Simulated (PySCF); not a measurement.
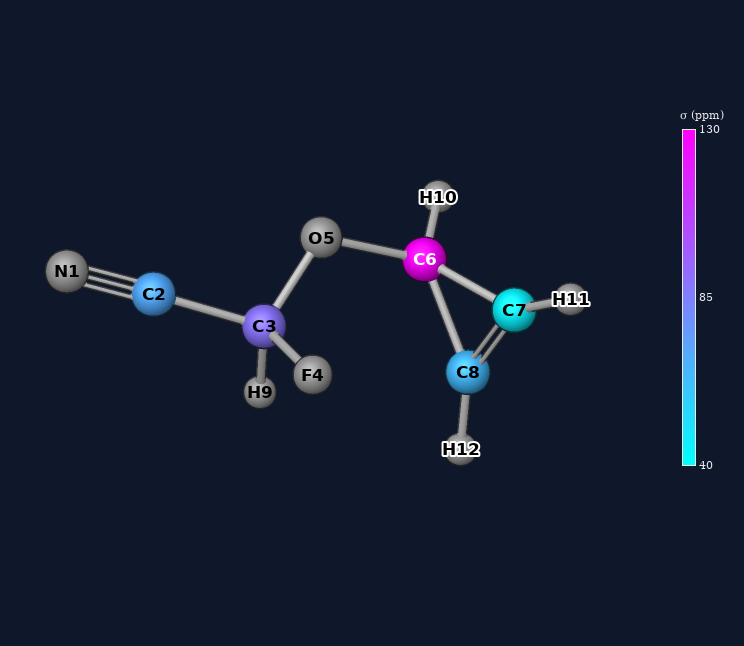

Atoms are coloured by their isotropic NMR shieldings (C only, the others grey). Geometry: an image of a reaction path computed with GFN2-xTB, not a minimum. Method: GIAO PBE0/pcSseg-1 NMR shielding, non-relativistic, gas phase (PySCF 2.14.0).

Question: Which C atom is the most shielded (lowest chemical shift)?

Answer: C6 (129.6 ppm).

Question: Which C atom is the least shielded (highest chemical shift)?

Answer: C7 (44.2 ppm).

Question: How wide is the range of C shifts?

Answer: 85.4 ppm.

Give the isotropic NMR shieldings of the C atoms atom by atom.

| atom | σ (ppm) |
| --- | --- |
| C2 | 69.4 |
| C3 | 88.8 |
| C6 | 129.6 |
| C7 | 44.2 |
| C8 | 64.1 |

The PBE0/pcSseg-1 NMR shielding run behind this (12 atoms in its input) took 15 s of wall time on one thread of Arm Neoverse V1, with a peak memory of 0.79 GiB. The host was shared with other jobs, which can slow a run.
